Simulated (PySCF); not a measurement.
## NMR shielding calculation of C$_{7}$H$_{9}$N

- system: C$_{7}$H$_{9}$N
- method: GIAO HCTH407/6-31++G** NMR shielding, non-relativistic, gas phase (PySCF 2.14.0)

Some settings of this run were made unusual or wrong on purpose. The geometry comes from this level: GFN2-xTB, altered. Figures and captions count atoms from 1; the log counts them from 0 in places.

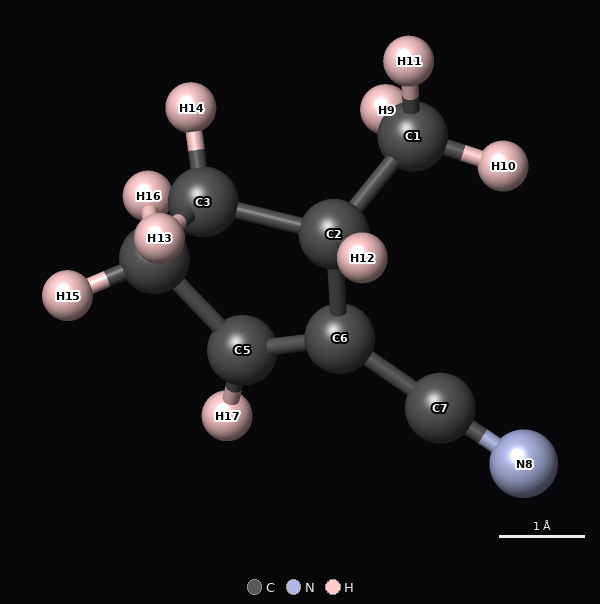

*The input geometry (ball-and-stick view, seen at a tilt; atoms are numbered from 1 in the order of the input).*

Input
```
{"job": {"kind": "nmr", "xc": "HCTH407", "basis": "6-31++G**", "pop": false, "scf": {"max_cycle": 64}}, "charge": 0, "multiplicity": 1}
C      1.888793    -0.024158     0.113429
C      0.532241     0.203387    -0.653771
C     -0.291741    -1.137651    -0.860467
C     -1.386395    -1.153231     0.284393
C     -1.464745     0.315371     0.734113
C     -0.435163     1.062712     0.215391
C     -0.185247     2.466567     0.449585
N      0.042166     3.613531     0.624757
H      1.704795    -0.549875     1.086036
H      2.384420     0.957556     0.329485
H      2.585800    -0.645664    -0.505394
H      0.752349     0.710481    -1.635766
H     -0.796184    -1.120851    -1.863806
H      0.374288    -2.038538    -0.821404
H     -2.379957    -1.536511    -0.073943
H     -1.073784    -1.798167     1.154168
H     -2.258844     0.687433     1.412989
```

The first line tells a small driver script what to run in PySCF; the rest is the geometry in Å.

Launch command:
```bash
OMP_NUM_THREADS=1 python <driver script> task.json out
```

The program's output
```
final grid: 137800 points
cycle   1  E = -326.7828425494  dE =  4.162e-01  |g| = 5.539e-01  |ddm| = 8.792e+00
cycle   2  E = -326.4707144655  dE =  3.121e-01  |g| = 1.247e+00  |ddm| = 1.422e+01
cycle   3  E = -326.8267605581  dE = -3.560e-01  |g| = 4.163e-01  |ddm| = 9.716e+00
cycle   4  E = -326.8695369010  dE = -4.278e-02  |g| = 5.934e-02  |ddm| = 2.207e+00
cycle   5  E = -326.8702874571  dE = -7.506e-04  |g| = 2.506e-02  |ddm| = 9.392e-01
cycle   6  E = -326.8704190163  dE = -1.316e-04  |g| = 1.472e-02  |ddm| = 2.372e-01
cycle   7  E = -326.8704775385  dE = -5.852e-05  |g| = 4.551e-03  |ddm| = 5.399e-02
cycle   8  E = -326.8704829515  dE = -5.413e-06  |g| = 8.947e-04  |ddm| = 2.221e-02
cycle   9  E = -326.8704831566  dE = -2.051e-07  |g| = 2.320e-04  |ddm| = 7.340e-03
cycle  10  E = -326.8704831722  dE = -1.561e-08  |g| = 3.971e-05  |ddm| = 2.171e-03
cycle  11  E = -326.8704831725  dE = -3.286e-10  |g| = 1.958e-05  |ddm| = 5.348e-04
converged SCF energy = -326.8704831725

GIAO shielding tensors (ppm)
atom      isotropic    diamagn.    paramagn.     s11        s22        s33       span
  0 C      164.322     245.151     -80.829    149.483    157.965    185.518     36.034
  1 C      134.631     243.671    -109.040    112.849    136.839    154.204     41.355
  2 C      150.464     245.184     -94.720    126.297    154.001    171.095     44.799
  3 C      148.611     249.295    -100.684    126.280    148.999    170.554     44.274
  4 C       47.659     262.324    -214.665    -47.831     51.184    139.625    187.456
  5 C       70.390     228.035    -157.645    -11.540     88.845    133.865    145.405
  6 C       81.633     283.902    -202.269    -22.240    -15.221    282.361    304.601
  7 N      -13.720     316.875    -330.595   -146.584   -121.824    227.247    373.830
  8 H       29.815      27.794       2.021     26.476     28.853     34.116      7.640
  9 H       29.240      28.048       1.193     24.884     28.179     34.657      9.773
 10 H       29.647      27.540       2.107     25.923     27.317     35.702      9.780
 11 H       27.694      25.618       2.076     24.981     26.311     31.790      6.810
 12 H       28.541      29.079      -0.538     23.743     27.487     34.393     10.651
 13 H       28.977      30.080      -1.103     25.326     28.215     33.391      8.065
 14 H       28.200      29.946      -1.746     24.199     26.509     33.893      9.694
 15 H       27.936      30.597      -2.661     24.496     26.113     33.200      8.705
 16 H       24.318      26.907      -2.589     22.655     23.669     26.630      3.976
```

Outcome

```json
{"quantity": "outcome", "value": "converged"}
{"quantity": "total energy", "value": "−326.870483 hartree"}
{"quantity": "HOMO", "value": "−6.56 eV"}
{"quantity": "LUMO", "value": "−2.45 eV"}
{"quantity": "dipole moment", "value": "4.74 D"}
{"quantity": "isotropic shielding, C", "value": "47.7 to 164.3 ppm"}
{"quantity": "isotropic shielding, N", "value": "−13.7 ppm"}
{"quantity": "isotropic shielding, H", "value": "24.3 to 29.8 ppm"}
{"quantity": "hardware", "value": "1 CPU thread, shared host"}
{"quantity": "wall time", "value": "40 s"}
{"quantity": "peak memory", "value": "0.69 GiB"}
```

Some settings of this run were drawn to be unusual or wrong. It converged; results that depend on the unusual settings are not reference values.

Hardware used: one thread of Arm Neoverse V1. The machine was shared with other jobs.
